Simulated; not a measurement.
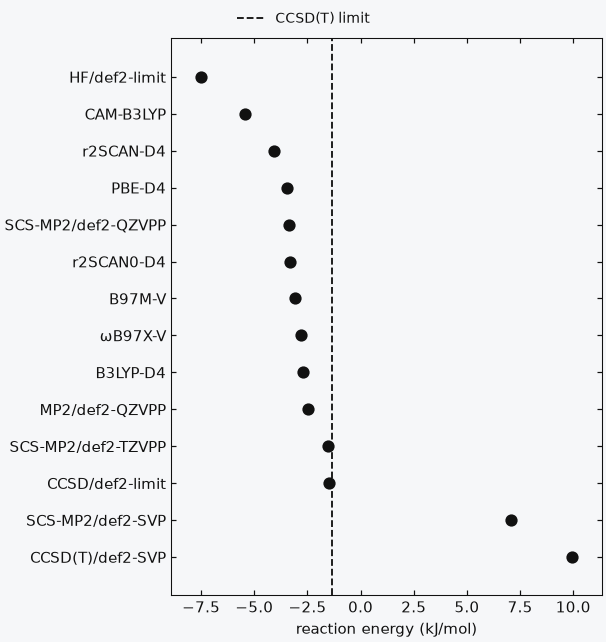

Electronic reaction energy of C₃H₁₀Si₂ ([SiH3]CC1C[SiH2]1) + H₂S (S) → C₂H₆SSi (SC1C[SiH2]1) + CH₆Si (C[SiH3]) (SMILES in brackets) at several levels (functionals in def2-TZVPP unless a basis is named), isolated molecules at PBE0-D4 triple-zeta geometries, minima by their frequencies, no zero-point or thermal terms. The line is frozen-core CCSD(T) at the basis limit (MP2 extrapolated from triple and quadruple zeta, plus CCSD(T) less MP2 in a smaller set). No dispersion term is added to CAM-B3LYP. The distance of SCS-MP2/def2-QZVPP, MP2/def2-QZVPP, SCS-MP2/def2-TZVPP, SCS-MP2/def2-SVP and CCSD(T)/def2-SVP to the limit includes basis error.

### What do zero-point energy and temperature add?

Zero-point change 6.4 kJ/mol; at 298.15 K and 1 bar the CCSD(T) limit plus thermal terms gives an enthalpy of reaction of 3.2 and a free energy of 1.5 kJ/mol (harmonic PBE0-D4 modes, ideal gas).

### Give the values.

```
             level  kJ/mol  less CCSD(T) limit
     HF/def2-limit    −7.5                −6.1
         CAM-B3LYP    −5.4                −4.1
         r2SCAN-D4    −4.1                −2.7
            PBE-D4    −3.5                −2.1
SCS-MP2/def2-QZVPP    −3.4                −2.0
        r2SCAN0-D4    −3.3                −1.9
            B97M-V    −3.1                −1.7
           ωB97X-V    −2.8                −1.5
          B3LYP-D4    −2.7                −1.4
    MP2/def2-QZVPP    −2.5                −1.1
SCS-MP2/def2-TZVPP    −1.5                −0.2
   CCSD/def2-limit    −1.5                −0.1
  SCS-MP2/def2-SVP     7.1                 8.4
  CCSD(T)/def2-SVP     9.9                11.3
     CCSD(T) limit    −1.4                 0.0
```

Note: one conformer of each flexible molecule.
